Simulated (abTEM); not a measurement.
# Monolayer HfS₂: contrast against defocus

Monolayer HfS₂, with a = 3.653 Å in the plane. Simulated picture (abTEM, multislice) for a parallel beam of 80 keV electrons through the single layer, with a spherical aberration of −8.0 µm and a 35 mrad aperture. Underfocus counts as positive. On the right, the intensity at the marked columns in five pictures at separate settings of the focus.

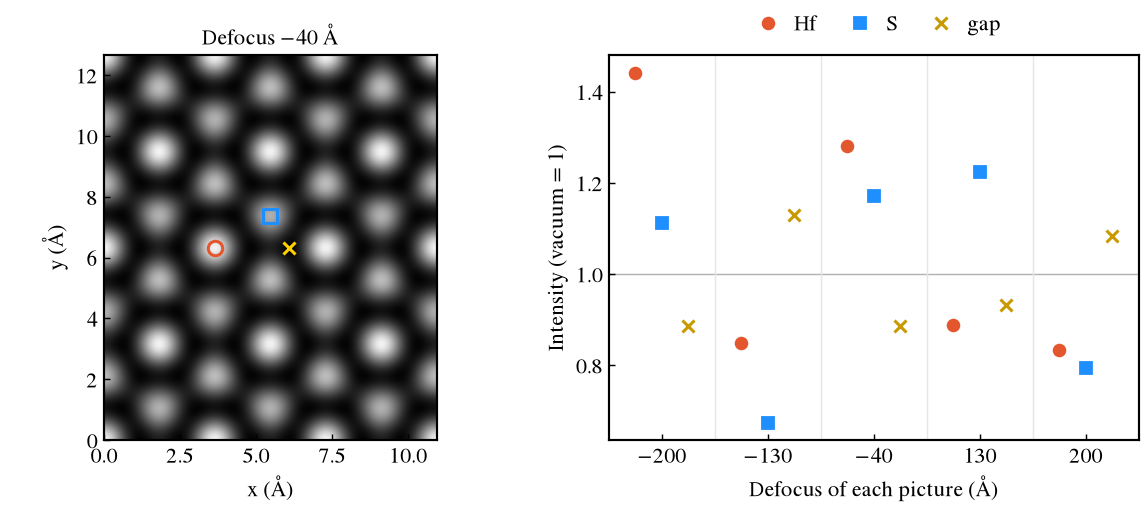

The Hf column is dark at a defocus of 200 Å (0.83 of the vacuum level) and bright at −200 Å (1.44). Whether atoms look dark or bright is a matter of focus, which is why such pictures are read beside a simulation. In the picture shown, the darkest of these places is the gap between the columns (0.89) and the brightest the Hf column (1.28).

Run time: 5.4 s on 1 thread of Arm Neoverse V1, shared host (abTEM, HRTEM image, HfS2).
